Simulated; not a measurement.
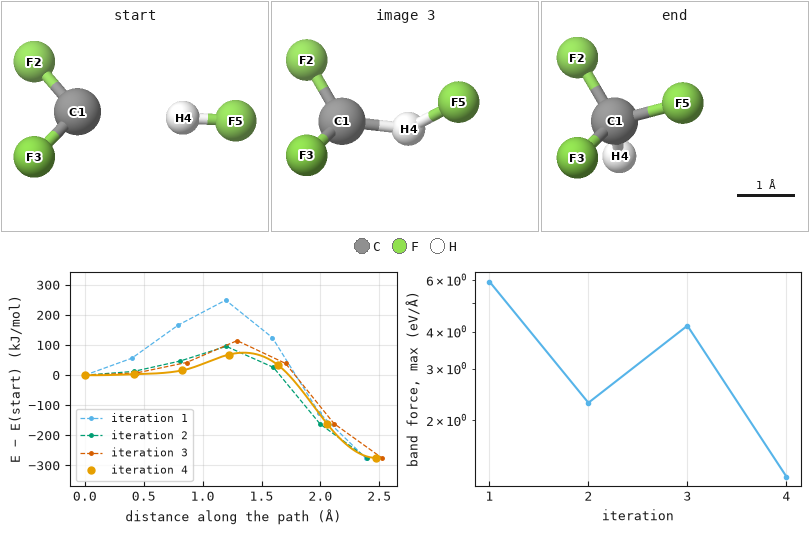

A nudged-elastic-band calculation for CHF₃. Images are numbered from 0 (start) to 6 (end). The plot follows the band through its iterations. A ball-and-stick model, seen at a tilt.

Level of theory: RKS PBE0-D4/def2-SVP.

Input file:
```yaml
crystal:
  periodic: [false, false, false]
  atoms:
    - {symbol: C, position_ang: [0.221008, -0.425433, -0.409347]}
    - {symbol: F, position_ang: [-0.056604, -1.677957, -0.440821]}
    - {symbol: F, position_ang: [1.039973, -0.211073, -1.373828]}
    - {symbol: H, position_ang: [-0.437358, 0.839805, 0.806338]}
    - {symbol: F, position_ang: [-0.766919, 1.474758, 1.417560]}
basis:
  gaussian: {orbitals: def2-SVP}
hamiltonian: {xc: pbe0, dispersion: d4}
neb:
  images: 5
  climbing: true
  max_iterations: 30
  initial_path: idpp
  f_tol: 2.0
  final_atoms:
    - {symbol: C, position_ang: [-0.050577, 0.024407, -0.021162]}
    - {symbol: F, position_ang: [-0.194079, -1.291476, 0.122065]}
    - {symbol: F, position_ang: [0.959223, 0.251029, -0.858778]}
    - {symbol: H, position_ang: [-0.971677, 0.468395, -0.405986]}
    - {symbol: F, position_ang: [0.257210, 0.547744, 1.163761]}
```

Run as
```bash
dft run in.yaml --threads 2 --pin off --events-out ev --progress --plain --max-ram 4352MiB
```

### How did the profile develop, and is the result final?

The run is converged, with reservations. The band converged in 4 iterations. The largest component of the band force went from 5.9 to 1.3 eV/Å. The climbing image converged on the top of the path. Its curvatures weren't checked. The largest force component is 0.16 eV/Å at the start and 0.52 eV/Å at the end; unless such forces sit on atoms held in place, that end is no minimum, and the barrier measured from it can be far off. The settings are unsound (tolerance too loose), so the numbers of this run aren't to be trusted. The first iteration put the highest image at 249.3 kJ/mol. The highest point, image 3, lies 68.5 kJ/mol above the start and 343.4 kJ/mol above the end; the end is at −275.0 kJ/mol relative to the start.

The run took about 40 core-seconds on a shared host.
